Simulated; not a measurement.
# One crystal, many levels of theory: HfS2/HfS2 (1T multilayer)

Which level of theory is worth its cost for the gap of HfS2/HfS2 (1T multilayer)?

Main program and level: unnamed code; density functionals, hybrids and G0W0, plane waves, PAW.

## (1) The structure

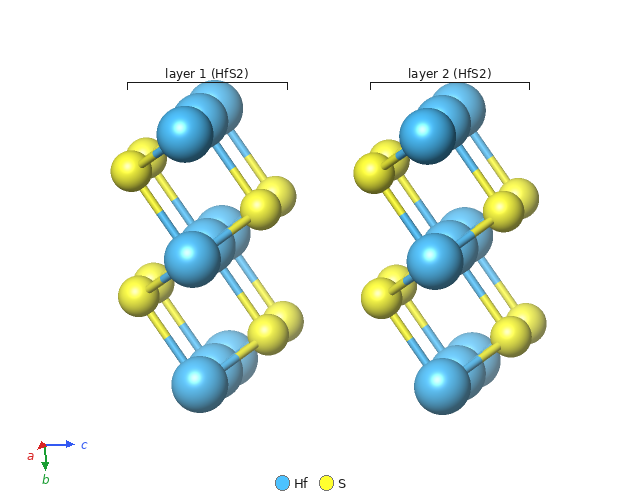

Start, viewed from the side, with the c axis across the page; hafnium blue, sulfur yellow. 2×2×1 cells are drawn. Some periodic images of atoms are drawn too.

The cell holds 6 atoms: 2 Hf and 4 S. Cell: a = 3.617 Å, b = 3.617 Å, c = 40.600 Å, α = 90.0°, β = 90.0°, γ = 120.0°. Regions: layer 1 (HfS2), 3 atoms (1 Hf and 2 S); layer 2 (HfS2), 3 atoms (1 Hf and 2 S). Vacuum lies along c.

The structure was relaxed with PBE-D3(BJ). At the settings of the band run the largest force is still 0.09 eV/Å. The runs that relaxed it are not among those shown. Spin-orbit coupling is left out unless a step names it. The Coulomb interaction is cut off across the vacuum.

## (2) PBE on the 6×6×1 mesh

Levels along a band path, at the cheap level, show where the edges lie and whether the meshes to come will hold them.

This step: DFT, PBE, plane waves, PAW; PAW set soft_1.

Contents of input.yaml:

```yaml
crystal:
  lattice:
    - [3.616616676, 0.0, 0.0]
    - [-1.808308338, 3.1320819172, 0.0]
    - [0.0, 0.0, 40.6]
  atoms:
    - { symbol: Hf, position: [0.0, 0.0, 0.4287755738] }
    - { symbol: S, position: [0.3333333333, 0.6666666667, 0.4645419656] }
    - { symbol: S, position: [0.6666666667, 0.3333333333, 0.3929381299] }
    - { symbol: Hf, position: [0.0, 0.0, 0.5712244262] }
    - { symbol: S, position: [0.3333333333, 0.6666666667, 0.6070618701] }
    - { symbol: S, position: [0.6666666667, 0.3333333333, 0.5354580344] }
  periodic: [true, true, false]
kpoints:
  mp_grid: { grid: [6, 6, 1] }
  band_path:
    path:
      - [0, 0, 0]
      - [0.5, 0, 0]
      - [0.3333333333333, 0.3333333333333, 0]
      - [0, 0, 0]
    npoints: 10
hamiltonian:
  xc: pbe
  pseudopotentials: { kind: paw, paw: { folder: soft_1 } }
scf:
  occupations: { method: fermi_dirac, width: 0.02 }
  n_extra_bands: 6
output:
  eigenvalues: true
  forces: true
  stress: true
  write_density: true
  write_potential: true
  elf: true
  volumetric_format: npy
```

On the command line:

```sh
dft run input.yaml --threads 3 --pin off --max-ram 92160MiB --backend cuda --events-out ev --progress --plain --runs-dir out --devices 1 --max-vram 13GiB
```

Numbers of over 12 decimals in the logs are rounded to 6 here.

Log:

```text
scf.n_extra_bands = 6 over 38 filled bands (N_el = 76.0): the run solves 44 bands
GPUs: using 1 of 1 available (devices: 1).
Engine: dft, x86_64-unknown-linux-gnu
Pseudopotentials: kind: paw
Pseudopotential: Hf, paw, valence charge 26, recommended cutoff 420 eV (normal), soft_1/Hf.paw
Pseudopotential: S, paw, valence charge 6, recommended cutoff 420 eV (normal), soft_1/S.paw
Functional definition: PBE
  parameter kappa = 0.804
  parameter beta = 0.066725
  exchange = pbe_x(kappa = kappa, mu = beta*pi^2/3)
  correlation = pbe_c(beta = beta)
device memory: the entry about to start is reckoned to put 5.7 GiB on a device that reports 53.1 GiB free (of which the cap on the GPU budget leaves the run 13.0 GiB)
GPU FFT provider: cuFFT
GPU libraries: cuBLAS 13.8.2, cuFFT 12.4.0, cuSOLVER 12.3.4
Crystal: 6 atoms, lattice volume = 459.898 Å³
Basis set: ecut = 420 eV, 8871 PW (Γ), exchange–correlation on 50×50×576 points (8 copies of the dense FFT grid, shifted against one another)
Bands: 44, of which v1, the nominal top of the filled ones, is band 38 counted from 1 (37 counted from 0)
Symmetry: 12 space group operations
Space group: P-3m1 (ITA 164), of the structure as read, at distance tolerance 7.7e-5 Å
k-points: 7 of 36
Non-local potential: Hf, projectors of the file, l = 0: 3, l = 1: 2, l = 2: 2, l = 3: 3
Non-local potential: S, projectors of the file, l = 0: 2, l = 1: 2, l = 2: 1
PAW form: soft (Blöchl's): semilocal exchange-correlation on the pseudo side does not see the compensation charge
PAW one-centre angular grid: Hf, 590 points (default); XC on 64 Gauss nodes
PAW one-centre angular grid: S, 110 points (default); XC on 64 Gauss nodes
Initial density: superposition of atomic densities (neutral atoms: chi_scale 0, normalization atom)
Initial wavefunctions: pseudopotential atomic-orbital guess
GPU buffer pool allocated for 180000 grid points (all kernels)
GPU transforms: local potential and band sums: pruned to the plane-wave sphere, on 25×25×270
Functional: x = pbe(κ = 0.804, μ = 0.219515), c = pbe(β = 0.066725)
SCF iter   1: F=—  HF=-35063.767754 eV  |F-HF|=—  |Δ(HF+E_count)|=         —  Δρ=2.86e-2  dr2=6.04e0  ethr=3.10e-3  ⟨swp⟩=18.0  Hψ=2050  notcnv=0
preconditioner: auto → Resta (q_TF=auto, 2.021 Å⁻¹)  ε∞=2.5  [insulator: Δε(μ)=2.103 eV  Ē_g=10.994 eV  σ=0.020 eV  W_gap=1.00  n_scr=44 (ndim 8)  ℏωp=13.4 eV  f_vac=0.699  D(μ)=0.00/eV (n_scr^D=0)  ε∞_Penn≈2.5  vacuum switching on, ρ_ref=8.8e-3 e/Å³]
SCF iter   2: F=—  HF=-35062.123536 eV  |F-HF|=—  |Δ(HF+E_count)|=    1.64e0  Δρ=1.11e-2  dr2=6.55e-1  ethr=3.10e-3  ⟨swp⟩=4.7  Hψ=788  notcnv=0  defer=14
SCF iter   3: F=—  HF=-35062.011350 eV  |F-HF|=—  |Δ(HF+E_count)|=   1.12e-1  Δρ=5.65e-3  dr2=1.24e-1  ethr=8.62e-4  ⟨swp⟩=3.3  Hψ=687  notcnv=0  defer=14
SCF iter   4: F=—  HF=-35062.009162 eV  |F-HF|=—  |Δ(HF+E_count)|=   2.19e-3  Δρ=2.25e-3  dr2=1.38e-2  ethr=1.63e-4  ⟨swp⟩=3.4  Hψ=693  notcnv=0  defer=14
SCF iter   5: F=—  HF=-35062.012467 eV  |F-HF|=—  |Δ(HF+E_count)|=   3.30e-3  Δρ=4.19e-4  dr2=2.05e-3  ethr=1.82e-5  ⟨swp⟩=2.9  Hψ=678  notcnv=0  defer=14
SCF iter   6: F=—  HF=-35062.011922 eV  |F-HF|=—  |Δ(HF+E_count)|=   5.45e-4  Δρ=2.10e-4  dr2=1.11e-3  ethr=2.70e-6  ⟨swp⟩=3.1  Hψ=728  notcnv=0  defer=14
SCF iter   7: F=—  HF=-35062.011928 eV  |F-HF|=—  |Δ(HF+E_count)|=   5.72e-6  Δρ=1.03e-4  dr2=4.03e-5  ethr=1.45e-6  ⟨swp⟩=2.9  Hψ=451  notcnv=0  defer=14
SCF iter   8: F=—  HF=-35062.012286 eV  |F-HF|=—  |Δ(HF+E_count)|=   3.58e-4  Δρ=3.29e-5  dr2=6.27e-6  ethr=5.30e-8  ⟨swp⟩=3.0  Hψ=732  notcnv=0  defer=14
SCF iter   9: F=—  HF=-35062.012288 eV  |F-HF|=—  |Δ(HF+E_count)|=   2.26e-6  Δρ=1.09e-5  dr2=4.99e-7  ethr=8.25e-9  ⟨swp⟩=2.7  Hψ=585  notcnv=0  defer=14
SCF iter  10: F=-35062.012289 eV  HF=-35062.012289 eV  |F-HF|=1.24e-10  |Δ(HF+E_count)|=   5.64e-7  Δρ=2.54e-6  dr2=3.34e-8  ethr=1.32e-10  ⟨swp⟩=29.7  Hψ=4197  notcnv=0
SCF 1 converged in 10 iterations: F = -35062.012289 eV  dr2 = 3.34e-8
  Residual-converged pass: ⟨swp⟩=1.0  Hψ=336  notcnv=0  max |occ|·‖R‖ = 7.0e-9 eV (tolerance 1.0e-8 eV)  dr2=3.34e-8  dr2_onsite=2.91e-8  max |Δocc| = 2.8e-23
[...]
device memory: the entry about to start is reckoned to put 4.1 GiB on a device that reports 51.4 GiB free (of which the cap on the GPU budget leaves the run 13.0 GiB)
NSCF: frozen V_eff on 31 k-points
SCF converged after 10 iterations
Free energy (F): -35062.012289 eV
Harris-Foulkes:  -35062.012289 eV  (|F-HF|=1.24e-10)
Internal energy: -35062.012289 eV  (E = F + TS)
E sigma→0 (E₀):  -35062.012289 eV
Fermi energy:    -5.755256 eV
--- Per-component energies (eV) ---
  E_band       = -1580.716900
  E_kinetic    = 1232.902200
  E_local      = -324772.529056  (includes V_loc(G=0)·N_el)
  E_nonlocal   = 260.156511
  E_hartree    = 161347.996093
  E_xc         = -888.015793
  E_vxc        = -839.398533  (∫ρ·V_xc dr)
  E_paw        = -17829.684538  (= ΣΔE_a)
  E_vpaw       = -157.807623  (= ΣTr[D̂ρ^β])
  E_aug_tail   = 0.000164  (compensation charges beyond the density's cutoff)
  E_ewald      = 145587.162130
  E_smearing   = -0.000000  (= −TS)
  E_closure    = 0.000000  (closes the sum)
  Σ components = -35062.012289   (vs F -35062.012289, Δ=0.00e0)
--- Forces (eV/Å), atoms counted from 1 ---
  atom   1  Hf    -0.00000000    -0.00000000    -0.07564659
  atom   2  S     -0.00000000    -0.00000000    -0.02875365
  atom   3  S      0.00000000     0.00000000    -0.08633624
  atom   4  Hf     0.00000000     0.00000000     0.07564659
  atom   5  S      0.00000000    -0.00000000     0.08633624
  atom   6  S      0.00000000     0.00000000     0.02875365
  max |Σ_I F_I| component: 2.08e-17 eV/Å
--- 2D stress c σ (N/m, compression-positive) ---
        2.558859      -0.000000       0.000000
       -0.000000       2.558859       0.000000
        0.000000       0.000000       0.000000
  P = ½ c Tr σ = 2.5589 N/m
--- Band table (eV; the first three rows and the last of 7) ---
  k-point 0: bands = [... 34 lower, -6.4062, -6.4062, -6.3208, -6.3208, -4.3109, -4.3109, -4.2836, -4.2836, ... 2 higher]
  k-point 1: bands = [... 34 lower, -7.0805, -7.0087, -6.8933, -6.5508, -4.4493, -4.4264, -3.5252, -3.5143, ... 2 higher]
  k-point 2: bands = [... 34 lower, -7.5054, -7.4749, -7.3374, -7.0430, -4.9866, -4.9191, -2.6258, -2.5734, ... 2 higher]
  k-point 6: bands = [... 34 lower, -8.3467, -8.1519, -8.1519, -8.0211, -3.5918, -3.4828, -2.8498, -2.8498, ... 2 higher]
```

The job ended after 6.2 s (1 × NVIDIA H100 80GB HBM3 (shared by 6 runs) with 3 threads of AMD EPYC 7R13 (Zen 3), shared host; peak memory 1.1 GiB; 9.7 s of CPU time).

The column dr2 measures how far the density is from self-consistency, as an energy; F and HF (Harris–Foulkes) agree once it is small.

Numbers from this step:

| Quantity | Value |
| --- | --- |
| filled bands | 38 |
| gap | 1.139 eV |
| valence top at | Γ |
| conduction bottom at | M |
| least direct gap | 2.001 eV |
| cell height | 40.60 Å |
| thickness between outer atoms | 8.693 Å |
| ionisation potential (top face) | 6.321 eV |
| electron affinity (top face) | 5.181 eV |

The gap is indirect, with the least direct gap 0.86 eV higher.

## (3) PBE+SOC on the 6×6×1 mesh

Spin-orbit coupling can split or shift the edges; a non-collinear run measures by how much.

This step: DFT, PBE with spin-orbit coupling, plane waves, PAW; PAW set soft_1.

input.yaml, the sections that differ from step 2:

```yaml
kpoints:
  mp_grid: { grid: [6, 6, 1] }
  band_path:
    path:
      - [0.0, 0.0, 0.0]
      - [0.5, 0.0, 0.0]
      - [0.3333333333, 0.3333333333, 0.0]
      - [0.25, 0.0, 0.0]
    npoints: 1
hamiltonian:
  xc: pbe
  pseudopotentials: { kind: paw_fr, paw: { folder: soft_1 } }
scf:
  occupations: { method: fermi_dirac, width: 0.02 }
  n_extra_bands: 12
magnetization:
  noncollinear: true
  spin_orbit: true
# crystal, output: as in step 2
```

Log:

```text
[...]
GPUs: using 1 of 1 available (devices: 1).
[...]
non-collinear run that drives no moment, with spin-orbit: no starting moment large enough to seed its density (crystal.atoms[].spin), no starting occupations that ask for one, no magnetisation constraint and no magnetic field, so the semilocal B_xc is pinned to zero
[...]
GPU FFT provider: cuFFT
GPU libraries: cuBLAS 13.8.2, cuFFT 12.4.0, cuSOLVER 12.3.4
Crystal: 6 atoms, lattice volume = 459.898 Å³
Basis set: ecut = 420 eV, 8871 PW (Γ), exchange–correlation on 50×50×576 points (8 copies of the dense FFT grid, shifted against one another)
Bands: 88, of which v1, the nominal top of the filled ones, is band 76 counted from 1 (75 counted from 0)
Symmetry: 12 space group operations + 12 with time reversal
[...]
k-points: 7 of 36
[...]
atom   2  S      0.00000000    -0.00000000    -0.04133540
  atom   3  S     -0.00000000     0.00000000    -0.07362257
  atom   4  Hf     0.00000000     0.00000000     0.07549407
  atom   5  S      0.00000000    -0.00000000     0.07362257
  atom   6  S      0.00000000     0.00000000     0.04133540
  max |Σ_I F_I| component: 2.89e-19 eV/Å
--- 2D stress c σ (N/m, compression-positive) ---
        2.367749       0.000000       0.000000
       -0.000000       2.367749       0.000000
        0.000000       0.000000       0.000000
  P = ½ c Tr σ = 2.3677 N/m
--- Band table (eV; the first three rows and the last of 7) ---
  k-point 0: bands = [... 72 lower, -6.3398, -6.3398, -6.2521, -6.2521, -4.3247, -4.3247, -4.3115, -4.3115, ... 8 higher]
  k-point 1: bands = [... 72 lower, -6.8917, -6.8917, -6.5406, -6.5406, -4.4466, -4.4466, -4.4244, -4.4244, ... 8 higher]
  k-point 2: bands = [... 72 lower, -7.3527, -7.3527, -7.0206, -7.0206, -4.9801, -4.9801, -4.9131, -4.9131, ... 8 higher]
  k-point 6: bands = [... 72 lower, -8.1469, -8.1469, -8.0003, -8.0003, -3.5945, -3.5945, -3.4910, -3.4910, ... 8 higher]
[key lines of the parts left out:]
SCF converged after 10 iterations
Magnetization: |M| = 0.0000 μB,  M = (+0.0000, +0.0000, +0.0000) μB
Free energy (F): -35099.322046 eV
Fermi energy:    -5.724880 eV
```

It took 12 s on 1 × NVIDIA H100 80GB HBM3 (shared by 6 runs) with 3 threads; peak memory 1.4 GiB; 13 s of CPU time.

Numbers from this step:

- gap: 1.077 eV
- valence top at: Γ
- conduction bottom at: M
- least direct gap: 1.927 eV
- cell height: 40.60 Å
- thickness between outer atoms: 8.693 Å
- ionisation potential (top face): 6.252 eV
- electron affinity (top face): 5.175 eV

The gap stands −0.06 eV against PBE.

## (4) HSE06 on the 6×6×1 mesh

The screened hybrid is the usual rung above semilocal functionals: a quarter of exact exchange, cut off beyond a few ångström.

This step: DFT, HSE06, plane waves, PAW; PAW set soft_1.

input.yaml, the sections that differ from step 3:

```yaml
hamiltonian:
  xc: hse06
  pseudopotentials: { kind: paw, paw: { folder: soft_1 } }
scf:
  occupations: { method: fixed }
  n_extra_bands: 6
output:
  eigenvalues: true
# crystal, kpoints: as in step 3
# magnetization: removed
```

Log:

```text
[...]
GPUs: using 1 of 1 available (devices: 1).
[...]
davidson cushion auto → on  (no smearing: the cushion is to keep the highest requested band from converging to the state above it; pin scf.eigensolver.cushion to override)
[...]
GPU FFT provider: cuFFT
GPU libraries: cuBLAS 13.8.2, cuFFT 12.4.0, cuSOLVER 12.3.4
Crystal: 6 atoms, lattice volume = 459.898 Å³
Basis set: ecut = 420 eV, 8871 PW (Γ)
[...]
k-point 0: bands = [... 34 lower, -7.0572, -7.0572, -6.9663, -6.9663, -4.0005, -4.0005, -3.9701, -3.9701, ... 2 higher]
  k-point 1: bands = [... 34 lower, -7.7915, -7.6852, -7.5592, -7.2103, -4.1788, -4.1466, -3.1627, -3.1462, ... 2 higher]
  k-point 2: bands = [... 34 lower, -8.2608, -8.2436, -8.0936, -7.7622, -4.7687, -4.7083, -2.1467, -2.0850, ... 2 higher]
  k-point 6: bands = [... 34 lower, -9.2090, -8.9888, -8.9888, -8.8982, -3.2218, -3.0848, -2.4174, -2.4174, ... 2 higher]
  the weakly bound empty levels are not read free of the cell's end (exact_exchange)
[key lines of the parts left out:]
Free energy (F): -35065.308442 eV
Fermi energy:    -6.966340 eV
```

Run time: 33 s. Hardware: 1 × NVIDIA H100 80GB HBM3 (shared by 6 runs) with 3 threads; peak memory 1.8 GiB.

This step gave:

| Property | Result |
| --- | --- |
| gap | 1.972 eV |
| valence top at | Γ |
| conduction bottom at | M |
| least direct gap | 2.931 eV |
| ionisation potential (top face) | 6.966 eV |
| electron affinity (top face) | 4.994 eV |

The gap stands +0.83 eV against PBE.

## (5) G0W0@PBE, 6×6×1 mesh, 611 empty bands, screening to 70 eV, PAW set soft_1 files

Now the one-shot GW correction: screening in the RPA, then the self-energy of the levels asked for. This step takes PAW set soft_1 files.

This step: G0W0 on PBE, plane waves, PAW; PAW set soft_1.

input.yaml, as its differences from that of step 4:

```diff
@@ -15,11 +15,4 @@
   mp_grid: { grid: [6, 6, 1] }
-  band_path:
-    path:
-      - [0.0, 0.0, 0.0]
-      - [0.5, 0.0, 0.0]
-      - [0.3333333333, 0.3333333333, 0.0]
-      - [0.25, 0.0, 0.0]
-    npoints: 1
 hamiltonian:
-  xc: hse06
+  xc: pbe
   pseudopotentials: { kind: paw, paw: { folder: soft_1 } }
@@ -27,4 +20,8 @@
   occupations: { method: fixed }
-  n_extra_bands: 6
-output:
-  eigenvalues: true
+  convergence: { dr2_threshold: 1.0e-10 }
+gw:
+  n_empty_bands: 611
+  ecut_chi: 70.0
+  qp_bands: [v2, c2]
+  qp_kpoints: band_edges
+  screening: { model: contour_deformation }
```

Log:

```text
GPUs: using 1 of 1 available (devices: 1).
[...]
GPU FFT provider: cuFFT
GPU libraries: cuBLAS 13.8.2, cuFFT 12.4.0, cuSOLVER 12.3.4
Crystal: 6 atoms, lattice volume = 459.898 Å³
Basis set: ecut = 420 eV, 8871 PW (Γ)
Bands: 46, of which v1, the nominal top of the filled ones, is band 38 counted from 1 (37 counted from 0)
[... 1 set-up line as in the run before ...]
[...]
k-points: 7 of 36
[...]
1    40     -4.4261   -10.4575    -4.2434   -15.3287  0.7407    -3.7854    -3.7984  root
[...]
3    37     -7.3695   -18.1399     2.3544   -15.2918  0.7175    -7.8720    -7.8631  root
     3    38     -7.3365   -18.6633     2.3376   -15.8162  0.7264    -7.8546    -7.8460  root
     3    39     -5.1812   -10.2197    -3.7382   -14.5062  0.7460    -4.6248    -4.6330  root
     3    40     -5.1078   -10.3718    -3.7041   -14.6338  0.7448    -4.5412    -4.5498  root
[key lines of the parts left out:]
SCF converged after 14 iterations
Free energy (F): -35062.012416 eV
Fermi energy:    -6.320521 eV
```

Wall time 36 s (1 × NVIDIA H100 80GB HBM3 (shared by 6 runs) with 3 threads); peak memory 2.4 GiB.

This step gave:

```yaml
bands_summed: 649
plane_waves_in_the_screening_matrix: 661
g0w0_gap_on_the_mesh: 2.094 eV
k_of_the_valence_top: 0, 0, 0
k_of_the_conduction_bottom: 0, -0.5, 0
starting_gap_on_the_mesh: 1.139 eV
least_direct_g0w0_gap_on_the_computed_points: 3.081 eV
```

The gap on the mesh goes from 1.14 eV to 2.09 eV, a correction of +0.95 eV. Between the two edge states, bare exchange in place of the xc potential would open the gap by 6.56 eV, and correlation takes back 5.60 eV.

## (6) The ladder

Times are wall times on 1 × NVIDIA H100 80GB HBM3 (shared by 6 runs) with 3 threads of AMD EPYC 7R13 (Zen 3), shared host, good to a factor of about two. G0W0 rows are gaps on the mesh, lowered by the amount that the mesh misses the start's edges, a rough step that assumes the same correction there, and left as they are where G0W0 moved an edge. Each GW time includes its own self-consistent start, and the row with a band path holds that path's cost.

| level | mesh | empty bands, cutoff | gap (eV) | least direct gap (eV) | time |
| --- | --- | --- | --- | --- | --- |
| PBE | 6×6×1 | - | 1.14 | 2.00 | 6.2 s |
| PBE+SOC | 6×6×1 | - | 1.08 | 1.93 | 12 s |
| HSE06 | 6×6×1 | - | 1.97 | 2.93 | 33 s |
| G0W0@PBE | 6×6×1 | 611, 70 eV | 2.09 | - | 36 s |

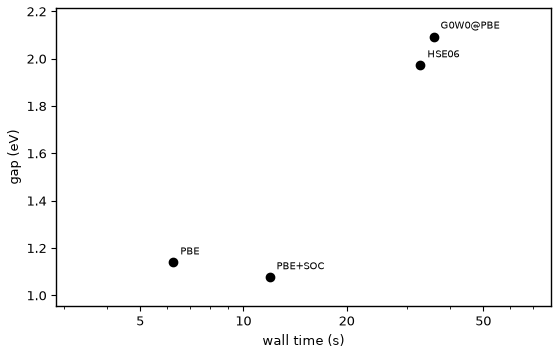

Gap against wall time for each level.

## (7) Results

| Quantity | Value |
| --- | --- |
| PBE | 1.14 eV |
| PBE+SOC | 1.08 eV |
| HSE06 | 1.97 eV |
| G0W0@PBE | 2.09 eV (649 bands) |
| how G0W0 is read | gap on the mesh, lowered by the amount that the mesh misses the start's edges, a rough step that assumes the same correction there |
| known limits | not at the basis limit; coarse mesh for a sheet; no spin-orbit coupling |

The lowest rung within 0.25 eV of G0W0@PBE is HSE06 (1.97 eV). Of the functionals, HSE06 lies nearest G0W0@PBE (−0.12 eV). Spin-orbit coupling changes the PBE gap by −0.06 eV; only rows marked SOC hold it. Bands and cutoff are finite, so the gap is not at the basis limit. The miss can reach some tenths of an eV and take either sign; the mesh is an error of its own. The mesh in the plane is coarse for a sheet; gap and any exciton binding can still move on denser ones.

[Paths, hosts, dates, memory and timing lines, banners, echoed tables and standing remarks are left out of the program output.]

[Logs are printed without paths, hosts, clocks, repeated set-up lines and the standing remarks that a program may print on its own settings, such as how far it seeks lower states.]

[Runs of the session that timed out or met a known fault of the program may be left out.]

[Cells called generated may have been cut or substituted from an entry of the Crystallography Open Database or the Materials Project.]

[Hosts, paths, dates, database ids (printed as entryN), source tags and the programs' standing remarks are cut or masked in the printed files.]
